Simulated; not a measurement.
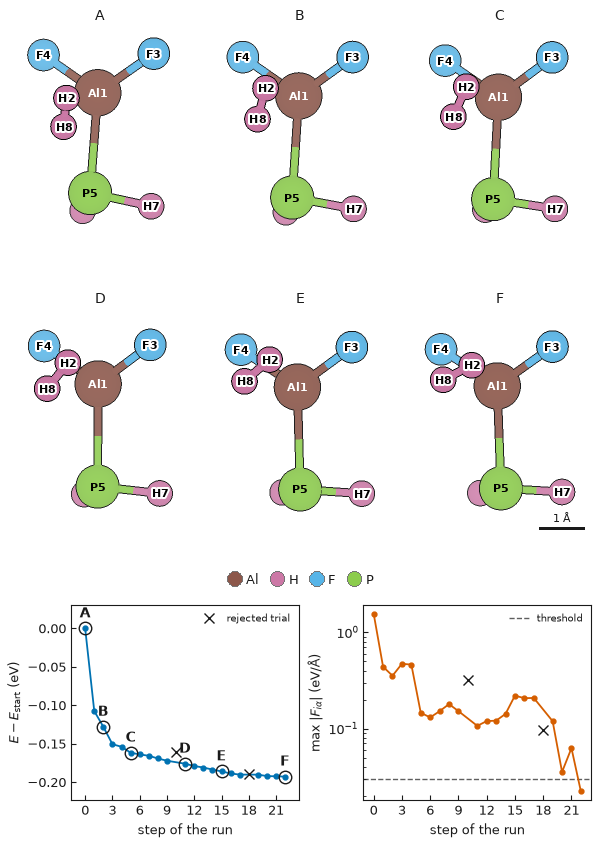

Frames of a relaxation of AlPH₄F₂, marked on the history of the run. The picture is a ball-and-stick view, seen from a free direction.

The run was meant to prepare an end point of a later path (reaction) calculation, from a guessed geometry; whether the relaxed structure still is that end point isn't judged here.

Method: RHF/def2-SVP. (no spin polarisation; force threshold 0.03 eV/Å; at most 50 steps)

Question: Describe the path.

Answer: After 20 accepted moves (22 points after the start) the energy has fallen by 0.193 eV. Largest force component: 1.6 eV/Å at the start, 0.022 eV/Å at the end. The line search rejected the trial steps at points 10, 18 of the run, counted from 0. The largest move after the best rigid fit is that of an H atom, 0.82 Å. By element the largest moves are H 0.82 Å, P 0.39 Å, F 0.39 Å, Al 0.34 Å. Some distances before and after: H–H 0.713 → 0.747 Å, Al–P 2.288 → 2.316 Å, Al–F 1.643 → 1.648 Å. Among the angles between lasting bonds that change: Al–P–H 99.8° → 95.8°, Al–P–H 98.4° → 95.8°. The run took 32 s on 1 thread of Arm Neoverse V1, on a shared host, peak memory 0.15 GiB. From step 0 to 2: an H atom moves most (0.38 Å), energy −0.128 eV. From step 2 to 5: an H atom moves most (0.24 Å), energy −0.034 eV. From step 5 to 11: an H atom moves most (0.27 Å), energy −0.014 eV. From step 11 to 15: F and H atoms move most (0.33 Å), energy −0.010 eV. From step 15 to 22: an H atom moves most (0.18 Å), energy −0.007 eV.

| step | E − E(0), eV | largest force component, eV/Å | note |
| --- | --- | --- | --- |
| 0 | 0.0000 | 1.5592 |  |
| 1 | -0.1074 | 0.4380 |  |
| 2 | -0.1279 | 0.3533 |  |
| 3 | -0.1505 | 0.4699 |  |
| 4 | -0.1539 | 0.4614 |  |
| 5 | -0.1615 | 0.1459 |  |
| 6 | -0.1638 | 0.1304 |  |
| 7 | -0.1655 | 0.1513 |  |
| 8 | -0.1691 | 0.1793 |  |
| 9 | -0.1720 | 0.1516 |  |
| 10 | -0.1600 | 0.3170 | rejected |
| 11 | -0.1759 | 0.1066 |  |
| 12 | -0.1788 | 0.1194 |  |
| 13 | -0.1808 | 0.1207 |  |
| 14 | -0.1835 | 0.1419 |  |
| 15 | -0.1859 | 0.2198 |  |
| 16 | -0.1885 | 0.2066 |  |
| 17 | -0.1900 | 0.2078 |  |
| 18 | -0.1887 | 0.0965 | rejected |
| 19 | -0.1901 | 0.1193 |  |
| 20 | -0.1919 | 0.0354 |  |
| 21 | -0.1923 | 0.0625 |  |
| 22 | -0.1927 | 0.0222 |  |

Limits of the set-up: the start holds two separate molecules, 2.6 Å apart at their closest, whose relative position is a soft coordinate and is computed without a dispersion correction; Hartree-Fock leaves out electron correlation.
